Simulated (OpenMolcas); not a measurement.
# singlet N2H+, step by step

We compute the energy (UHF/STO-3G), then the energy (CASSCF(4,4)/STO-3G), then a single-point energy (CASPT2(4,4)/STO-3G), then the energy (SC-NEVPT2(4,4)/STO-3G), then the energy (MRCI(4,4)/STO-3G) of singlet N2H+. 

Program for the calculation: OpenMolcas 26.06.

### 1 The structure to begin with

The species is N2H+ (3 atoms), meant as a singlet with charge +1. As SMILES of the parent species, `[N]=N`. The coordinates come from a GFN2-xTB relaxation. That shape belongs to the parent species and isn't relaxed for this state.

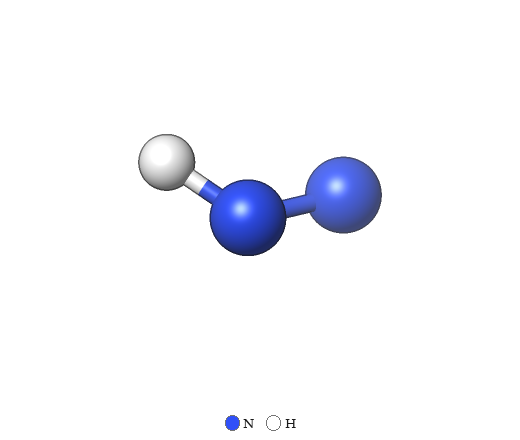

Viewed from a chosen angle; nitrogen blue, hydrogen white.

### 2 The energy at UHF/STO-3G (run 1)

Contents of step1.inp:

```
&GATEWAY
  BASLIB=$CurrDir
  BASISSET
  N.STO-3G....
  N1 0.715210 -0.640440 0.325220 angstrom
  N2 -0.243160 -0.185380 -0.152740 angstrom
  End of Basis
  BASISSET
  H.STO-3G....
  H3 -0.472040 0.825820 -0.172480 angstrom
  End of Basis

&SEWARD

&SCF
  UHF
  CHARGE=1
  SCRAMBLE=0.25
  PRORBITALS=1 1
```

The basis set STO-3G is read from a file made from the Basis Set Exchange's data (not shown).

Run with:

```console
$ export MOLCAS_MEM=1860
$ pymolcas step1.inp > step1.log
```

What it wrote:

```text
--- Start Module: gateway ---
[...]
--- Stop Module: gateway /rc=_RC_ALL_IS_WELL_ ---
--- Start Module: seward ---
[...]
      Basis functions           11
--- Stop Module: seward /rc=_RC_ALL_IS_WELL_ ---
--- Start Module: scf ---
[...]
       Convergence after  35 Iterations
[...]
::    Total SCF energy                               -107.6989403101
[...]
      Total spin, S                                     0.4041685323
[...]
      Total electronic charge=   14.000000
      Total            charge=    1.000000
[...]
      Dipole Moment (debye):
      Origin of the operator (angstrom)=    0.2114   -0.3699    0.0773
                   X= -1.4116E+00               Y=  2.5321E+00               Z= -5.0925E-01           Total=  2.9434E+00
      Center of Charge (angstrom)
[...]
--- Stop Module: scf /rc=_RC_ALL_IS_WELL_ ---
[...]
```

It took 1.8 s on 1 thread of Arm Neoverse V2, shared host; peak memory 0.37 GiB.

### 3 A single-point energy at CASSCF(4,4)/STO-3G (run 2)

Contents of step2.inp:

```
&gateway
baslib
$CurrDir
basisset
N.STO-3G....
N1 0.715210 -0.640440 0.325220 angstrom
N2 -0.243160 -0.185380 -0.152740 angstrom
End of Basis
basisset
H.STO-3G....
H3 -0.472040 0.825820 -0.172480 angstrom
End of Basis
&seward
&rasscf
fileorb
$CurrDir/step1.UnaOrb
spin
1
nactel
4 0 0
inactive
5
ras2
4
orblisting
Nothing
orbappear
Compact
```

The basis set STO-3G is read from a file made from the Basis Set Exchange's data (not shown).

Run with:

```console
$ export MOLCAS_MEM=1860
$ pymolcas step2.inp > step2.log
```

What it wrote:

```text
--- Start Module: gateway ---
[...]
--- Stop Module: gateway /rc=_RC_ALL_IS_WELL_ ---
--- Start Module: seward ---
[...]
      Basis functions           11
--- Stop Module: seward /rc=_RC_ALL_IS_WELL_ ---
--- Start Module: rasscf ---
[...]
      Number of active orbitals                  4
[...]
      Spin quantum number                      0.0
[...]
      Active orbitals                            4
[...]
      Number of CSFs                            20
[...]
      Number of root(s) required                 1
[...]
      Convergence after 11 iterations
[...]
      printout of CI-coefficients larger than  0.05 for root  1
      energy=    -107.807131
      conf/sym  1111     Coeff  Weight
             1  2200  -0.94978 0.90207
             6  2020   0.18091 0.03273
            10  udud   0.15032 0.02260
            14  0202   0.16699 0.02789
            15  uudd   0.09268 0.00859
            20  0022  -0.05870 0.00345
      Natural orbitals and occupation numbers for root  1
      sym 1:   1.903622   1.892796   0.106834   0.096748
      ************************************************************************************************************************
      *                                                    Final results                                                     *
[...]
::    RASSCF root number  1 Total energy:   -107.80713099
[...]
      Total electronic charge=   14.000000
      Total            charge=    1.000000
[...]
      Dipole Moment (debye):
      Origin of the operator (angstrom)=    0.2114   -0.3699    0.0773
                   X= -1.4593E+00               Y=  2.6279E+00               Z= -5.2540E-01           Total=  3.0514E+00
      Center of Charge (angstrom)
[...]
--- Stop Module: rasscf /rc=_RC_ALL_IS_WELL_ ---
[...]
```

Wall time 1.4 s (1 thread of Arm Neoverse V2, shared host); peak memory 0.37 GiB.

### 4 A single-point energy at CASPT2(4,4)/STO-3G (run 3)

Contents of step3.inp:

```
&GATEWAY
 BasLib = $CurrDir
 BasisSet
 N.STO-3G....
 N1 0.715210 -0.640440 0.325220 angstrom
 N2 -0.243160 -0.185380 -0.152740 angstrom
 End of Basis
 BasisSet
 H.STO-3G....
 H3 -0.472040 0.825820 -0.172480 angstrom
 End of Basis

&SEWARD

&RASSCF
 FileOrb = $CurrDir/step2.RasOrb
 Spin = 1
 Nactel = 4 0 0
 Inactive = 5
 Ras2 = 4
 OrbListing = Nothing
 OrbAppear = Compact

&CASPT2
 Imaginary = 0.1
 Frozen = 2
```

The basis set STO-3G is read from a file made from the Basis Set Exchange's data (not shown).

Run with:

```console
$ export MOLCAS_MEM=1860
$ pymolcas step3.inp > step3.log
```

What it wrote:

```text
--- Start Module: gateway ---
[...]
--- Stop Module: gateway /rc=_RC_ALL_IS_WELL_ ---
[...]
      Basis functions           11
[...]
--- Start Module: rasscf ---
[...]
      Number of active orbitals                  4
[...]
      Spin quantum number                      0.0
[...]
      Active orbitals                            4
[...]
      Number of CSFs                            20
[...]
      Number of root(s) required                 1
[...]
      Convergence after  4 iterations
[...]
      printout of CI-coefficients larger than  0.05 for root  1
      energy=    -107.807131
      conf/sym  1111     Coeff  Weight
             1  2200  -0.94978 0.90207
             6  2020   0.18091 0.03273
            10  udud   0.15032 0.02260
            14  0202   0.16699 0.02788
            15  uudd   0.09268 0.00859
            20  0022  -0.05870 0.00345
      Natural orbitals and occupation numbers for root  1
      sym 1:   1.903623   1.892797   0.106833   0.096748
      ************************************************************************************************************************
      *                                                    Final results                                                     *
[...]
::    RASSCF root number  1 Total energy:   -107.80713100
[...]
      Total electronic charge=   14.000000
      Total            charge=    1.000000
[...]
      Dipole Moment (debye):
      Origin of the operator (angstrom)=    0.2114   -0.3699    0.0773
                   X= -1.4593E+00               Y=  2.6279E+00               Z= -5.2540E-01           Total=  3.0515E+00
      Center of Charge (angstrom)
[...]
--- Stop Module: rasscf /rc=_RC_ALL_IS_WELL_ ---
--- Start Module: caspt2 ---
[...]
 ###    WARNING: User changed nr of frozen orbitals.                         ###
 ###############################################################################
[...]
      E2 (Variational):          -0.0586358334
      Total energy:            -107.8657668284
[...]
      Reference weight:           0.97747
[...]
::    CASPT2 Root  1     Total energy:   -107.86576683
[...]
--- Stop Module: caspt2 /rc=_RC_ALL_IS_WELL_ ---
[...]
```

It took 1.3 s on 1 thread of Arm Neoverse V2, shared host; peak memory 0.37 GiB.

### 5 A single-point energy at SC-NEVPT2(4,4)/STO-3G (run 4)

Contents of step4.inp:

```
&GATEWAY
 BASLIB = $CurrDir
 BASISSET
 N.STO-3G....
 N1 0.715210 -0.640440 0.325220 angstrom
 N2 -0.243160 -0.185380 -0.152740 angstrom
 End of Basis
 BASISSET
 H.STO-3G....
 H3 -0.472040 0.825820 -0.172480 angstrom
 End of Basis

&SEWARD

&RASSCF
 FILEORB = $CurrDir/step2.RasOrb
 SPIN = 1
 NACTEL = 4 0 0
 INACTIVE = 5
 RAS2 = 4
 ORBLISTING = Nothing
 ORBAPPEAR = Compact

&CASPT2
 SC-NEVPT2
 FROZEN = 2
```

The basis set STO-3G is read from a file made from the Basis Set Exchange's data (not shown).

Run with:

```console
$ export MOLCAS_MEM=1860
$ pymolcas step4.inp > step4.log
```

What it wrote:

```text
--- Start Module: gateway ---
[...]
--- Stop Module: gateway /rc=_RC_ALL_IS_WELL_ ---
[...]
      Basis functions           11
[...]
--- Start Module: rasscf ---
[...]
      Number of active orbitals                  4
[...]
      Spin quantum number                      0.0
[...]
      Active orbitals                            4
[...]
      Number of CSFs                            20
[...]
      Number of root(s) required                 1
[...]
      Convergence after  4 iterations
[...]
      printout of CI-coefficients larger than  0.05 for root  1
      energy=    -107.807131
      conf/sym  1111     Coeff  Weight
             1  2200  -0.94978 0.90207
             6  2020   0.18091 0.03273
            10  udud   0.15032 0.02260
            14  0202   0.16699 0.02788
            15  uudd   0.09268 0.00859
            20  0022  -0.05870 0.00345
      Natural orbitals and occupation numbers for root  1
      sym 1:   1.903623   1.892797   0.106833   0.096748
      ************************************************************************************************************************
      *                                                    Final results                                                     *
[...]
::    RASSCF root number  1 Total energy:   -107.80713100
[...]
      Total electronic charge=   14.000000
      Total            charge=    1.000000
[...]
      Dipole Moment (debye):
      Origin of the operator (angstrom)=    0.2114   -0.3699    0.0773
                   X= -1.4593E+00               Y=  2.6279E+00               Z= -5.2540E-01           Total=  3.0515E+00
      Center of Charge (angstrom)
[...]
--- Stop Module: rasscf /rc=_RC_ALL_IS_WELL_ ---
--- Start Module: caspt2 ---
[...]
 ###    WARNING: User changed nr of frozen orbitals.                         ###
 ###############################################################################
[...]
      E2 (Variational):          -0.0576279223
[...]
      E2 (Variational):          -0.0574089103
      Total energy:            -107.8645399053
[...]
      Reference weight:           0.97890
[...]
::    SC-NEVPT2 Root  1     Total energy:   -107.86453991
[...]
--- Stop Module: caspt2 /rc=_RC_ALL_IS_WELL_ ---
[...]
```

Wall time 1.3 s (1 thread of Arm Neoverse V2, shared host); peak memory 0.37 GiB.

### 6 The energy at MRCI(4,4)/STO-3G (run 5)

Contents of step5.input:

```
* HN2 MRCI

&GATEWAY
  BASLIB = $CurrDir
  BASISSET
  N.STO-3G....
  N1 0.715210 -0.640440 0.325220 angstrom
  N2 -0.243160 -0.185380 -0.152740 angstrom
  End of Basis
  BASISSET
  H.STO-3G....
  H3 -0.472040 0.825820 -0.172480 angstrom
  End of Basis

&SEWARD

&RASSCF
  FILEORB = $CurrDir/step2.RasOrb
  SPIN = 1
  NACTEL = 4 0 0
  INACTIVE = 5
  RAS2 = 4
  ORBLISTING = Nothing
  ORBAPPEAR = Compact

&MOTRA
  LUMORB
  FROZEN = 2

&GUGA
  ELECTRONS = 10
  SPIN = 1
  INACTIVE = 3
  ACTIVE = 4
  CIALL = 1

&MRCI
  SDCI
```

The basis set STO-3G is read from a file made from the Basis Set Exchange's data (not shown).

Run with:

```console
$ export MOLCAS_MEM=1860
$ pymolcas step5.input > step5.log
```

What it wrote:

```text
--- Start Module: gateway ---
[...]
--- Stop Module: gateway /rc=_RC_ALL_IS_WELL_ ---
[...]
      Basis functions           11
[...]
      Number of active orbitals                  4
[...]
      Spin quantum number                      0.0
[...]
      Active orbitals                            4
[...]
      Number of CSFs                            20
[...]
      Number of root(s) required                 1
[...]
      Convergence after  4 iterations
[...]
      printout of CI-coefficients larger than  0.05 for root  1
      energy=    -107.807131
      conf/sym  1111     Coeff  Weight
             1  2200  -0.94978 0.90207
             6  2020   0.18091 0.03273
            10  udud   0.15032 0.02260
            14  0202   0.16699 0.02788
            15  uudd   0.09268 0.00859
            20  0022  -0.05870 0.00345
      Natural orbitals and occupation numbers for root  1
      sym 1:   1.903623   1.892797   0.106833   0.096748
      ************************************************************************************************************************
      *                                                    Final results                                                     *
[...]
::    RASSCF root number  1 Total energy:   -107.80713100
[...]
      Dipole Moment (debye):
      Origin of the operator (angstrom)=    0.2114   -0.3699    0.0773
                   X= -1.4593E+00               Y=  2.6279E+00               Z= -5.2540E-01           Total=  3.0515E+00
      Center of Charge (angstrom)
[...]
      *** WARNING: Default frozen orbitals is overwritten by user input.
      *** Default values:   2
[...]
--- Start Module: guga ---
[...]
--- Stop Module: guga /rc=_RC_ALL_IS_WELL_ ---
--- Start Module: mrci ---
[...]
       (But an ACPF correction will be computed)
       USE THE DEFAULT ACPF G-VALUE GFAC=  0.20000000000000001
[...]
                      CI ENERGY:  -107.88024724
[...]
                ACPF CORRECTION:    -0.00223708
[...]
      Total electronic charge=   14.000000
      Total            charge=    1.000000
[...]
     ACPF CORRECTION:     -0.00223708
[...]
  CI State   1     Total energy:   -107.88024724     QDav:     -0.00281790     QACPF:     -0.00223708
[...]
--- Stop Module: mrci /rc=_RC_ALL_IS_WELL_ ---
[...]
```

Wall time 1.5 s (1 thread of Arm Neoverse V2, shared host); peak memory 0.37 GiB.

### 7 Outcome

```
                                  quantity          value
           run 1, UHF/STO-3G: total energy  -107.69894 Eh
            run 1, UHF/STO-3G: HOMO energy      -25.82 eV
            run 1, UHF/STO-3G: LUMO energy       -7.06 eV
          run 1, UHF/STO-3G: HOMO–LUMO gap       18.75 eV
                   run 1, UHF/STO-3G: ⟨S²⟩          0.568
   run 2, CASSCF(4,4)/STO-3G: total energy  -107.80713 Eh
   run 3, CASPT2(4,4)/STO-3G: total energy  -107.86577 Eh
run 4, SC-NEVPT2(4,4)/STO-3G: total energy  -107.86454 Eh
     run 5, MRCI(4,4)/STO-3G: total energy  -107.88025 Eh
```

**Reading.** ⟨S²⟩ (run 1, UHF/STO-3G) is 0.57 where a pure singlet has 0.00: the reference is spin-contaminated. Mulliken charges (run 5, MRCI(4,4)/STO-3G) of the CASSCF density run from +0.12 on N2 to +0.49 on H3.
